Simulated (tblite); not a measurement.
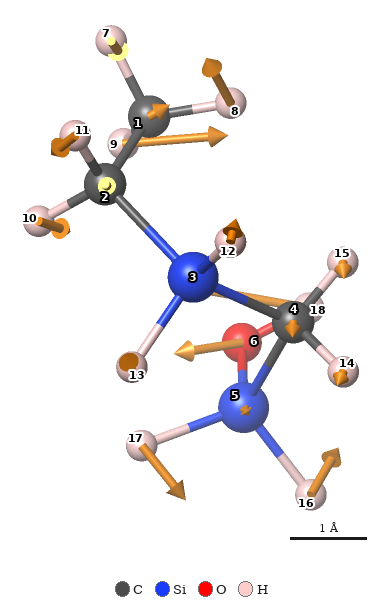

A relaxation of C3H12OSi2. The starting structure is drawn; orange arrows show the displacements, at their true length. The two geometries are superimposed by the best rigid fit.

A ball-and-stick model, seen from a free direction.

Theory: GFN2-xTB geometry optimisation, gas phase in tblite. 

**Which element moves most?**

Hydrogen: up to 1.65 Å, against 1.03 Å for oxygen.

**What did the optimiser do to the structure, and how much energy did it gain?**

H18 moves most after the best rigid fit: 1.65 Å. By element the largest moves are H 1.65 Å, O 1.03 Å, C 0.33 Å, Si 0.14 Å. Some distances before and after: Si5–O6 1.722 → 1.627 Å, C2–Si3 1.851 → 1.906 Å, Si3–C4 1.848 → 1.901 Å, O6–H18 1.002 → 0.953 Å. Among the angles between lasting bonds that change: Si5–O6–H18 106.4° → 122.1°, O6–Si5–H17 110.9° → 101.4°, H8–C1–H9 114.0° → 107.9°. Among other motions, groups turn about C4–Si5 by about 45°, C1–C2 by about 35°, C2–Si3 by about 35°. After 229 geometry steps the energy has fallen by 71.6 kJ/mol.

Time and hardware: the GFN2-xTB geometry optimisation behind this (18 atoms in its input) needed 2.8 s (wall time) on one thread of Arm Neoverse N1, with a peak memory of 0.18 GiB. The host was shared with other jobs.
